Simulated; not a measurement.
## Electronic structure of CH$_{4}$AlBO in real space

Input

```
crystal:
  periodic: [false, false, false]
  atoms:
    - symbol: C
      position_ang: [-0.583315, -0.658566, -0.195822]
    - symbol: Al
      position_ang: [0.862054, 0.658504, -0.146517]
    - symbol: B
      position_ang: [-0.253399, -0.571515, 1.379906]
    - symbol: O
      position_ang: [0.760794, 0.327309, 1.601588]
    - symbol: H
      position_ang: [1.866107, 1.672270, -0.835455]
    - symbol: H
      position_ang: [-0.766341, -1.165599, 2.288935]
    - symbol: H
      position_ang: [-1.595221, -0.343649, -0.476458]
    - symbol: H
      position_ang: [-0.408838, -1.639412, -0.653377]
basis:
  gaussian:
    orbitals: def2-TZVPD
magnetization:
  spin_polarized: false
hamiltonian:
  xc: {name: PBE0}
output: {forces: true, orbitals: {seedname: orbitals}}
```

Launched as:

```sh
dft run input.yaml --threads 1 --pin off --max-ram 2610MiB --events-out events.jsonl --progress --plain --runs-dir runs
```

Geometry: B3LYP/6-31G*.

Level of theory: isolated molecule in a Gaussian basis; Kohn-Sham density functional theory, functional PBE0.

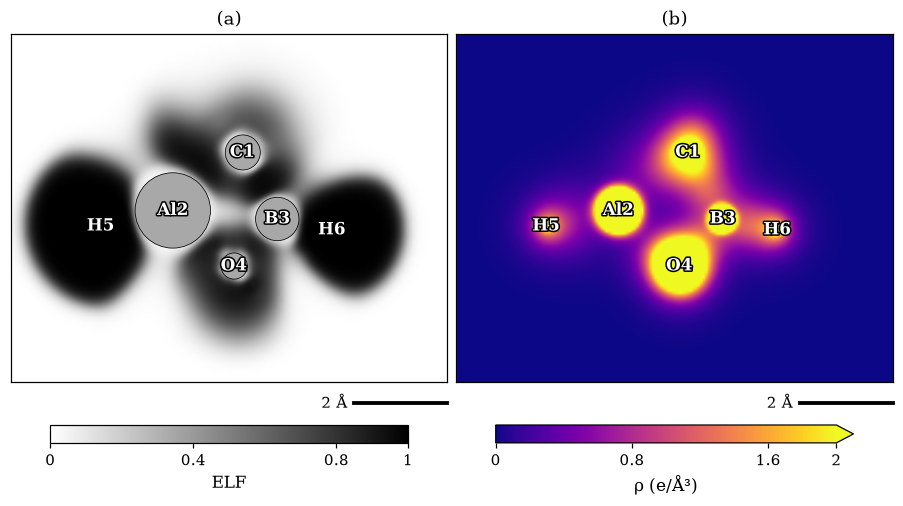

Figure 1. (a) electron localisation function; (b) total electron density on the plane of atoms C1, Al2 and H5. Grey discs cover the atomic cores in the ELF map.

Describe what can be read from this map.

Answer. The section cuts through C, Al, B, O and H sites. B–O (1.37 Å): ρ is about 2.1 e/Å³ halfway; the ELF peaks at about 0.90 between the atoms; a short, strongly polar bond. C–B (1.61 Å): the density is about 1.3 e/Å³ at the midpoint; the ELF peaks at about 0.95 between the atoms; localised, covalent bonding. Al–O (1.78 Å): ρ at the midpoint is about 0.78 e/Å³; the ELF peaks at about 0.90 in the valence shell of O, 0.7 Å from its nucleus, and is about 0.45 at the midpoint. C–Al (1.96 Å): ρ at the midpoint is about 0.68 e/Å³; the ELF peaks at about 0.90 between the atoms, as expected for a polar covalent bond. Al–B (2.26 Å): ρ at the midpoint is about 0.43 e/Å³; the ELF is about 0.20 at the midpoint. The ELF also peaks beside O4, away from the bonds: lone-pair regions.

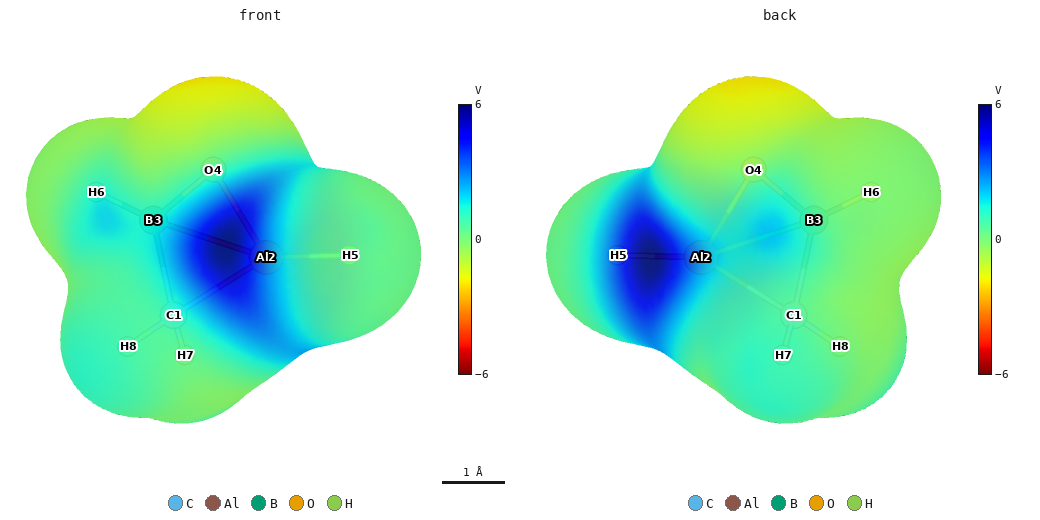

Figure 2. The electrostatic potential painted on the density surface at 0.004 e/bohr³, seen from the front and from behind; red is negative and blue positive.

Describe the electrostatic potential map.

Answer. The most negative region (about −1.9 V, or −44 kcal/mol for a unit charge) lies over O4, the most positive (about +5.8 V, or +134 kcal/mol for a unit charge) over Al2. O4 is a likely acceptor of a hydrogen bond.

How polar is the molecule by this calculation?

Answer. Its dipole moment is 2.17 D.

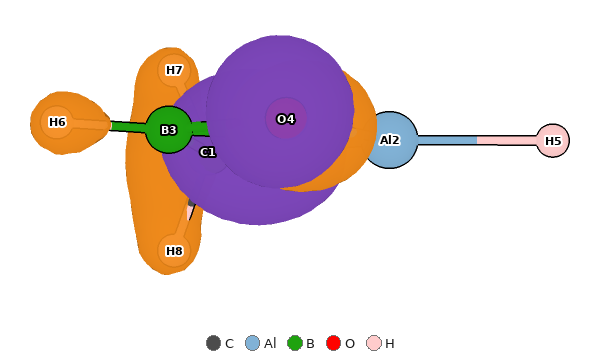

Figure 3. The HOMO−1 at ±0.2 Å⁻³ᐟ² (orange and purple are the two phases), seen from one side.

Describe this orbital and give its energy.

Answer. It lies mainly on O4 (about 45 %), C1 (about 25 %), Al2 (about 10 %) and B3 (about 10 %). Its energy is −8.33 eV.

Cost: the run behind this (8 atoms in its input) took 7.2 s on one thread of AMD EPYC 7R43 (Zen 3). The host was shared with other jobs. The program was a development build.
